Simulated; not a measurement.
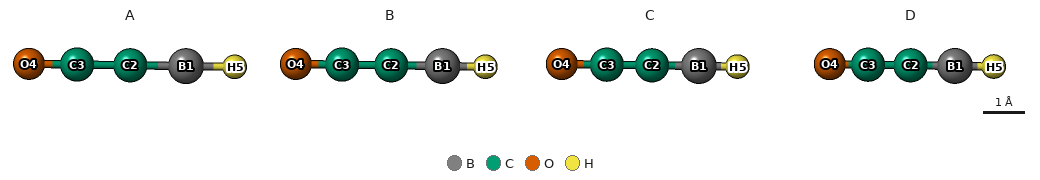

4 geometries from one relaxation of C₂HBO, in shuffled order. A ball-and-stick model, seen at a tilt.



Computed with RKS PBE-D4/def2-SVP. Settings: force threshold 0.03 eV/Å; at most 250 steps.

Question: Order the frames from highest to lowest energy.

Answer: D, C, B, A. They are steps 0, 1, 2, 7, at +1372.5 kJ/mol, +538.9 kJ/mol, +124.9 kJ/mol relative to the last. The largest moves after the best rigid fit, 0.51 Å, are those of O4 and H5. Largest moves by element: H 0.51 Å, O 0.51 Å, B 0.27 Å, C 0.27 Å. Among the contacts that change: B1–C3 2.126 → 2.665 Å, C2–O4 1.976 → 2.477 Å, B1–C2 1.086 → 1.363 Å, C2–C3 1.040 → 1.302 Å. The energy falls by 1372.5 kJ/mol in 6 accepted moves (7 points after the start). The largest force component goes from 45 to 0.0072 eV/Å. The line search rejected the trial step at point 4 of the run, counted from 0. Cost: 5.5 s on 2 threads of Intel Xeon Platinum 8223CL @ 3.00GHz, with other jobs on the host.
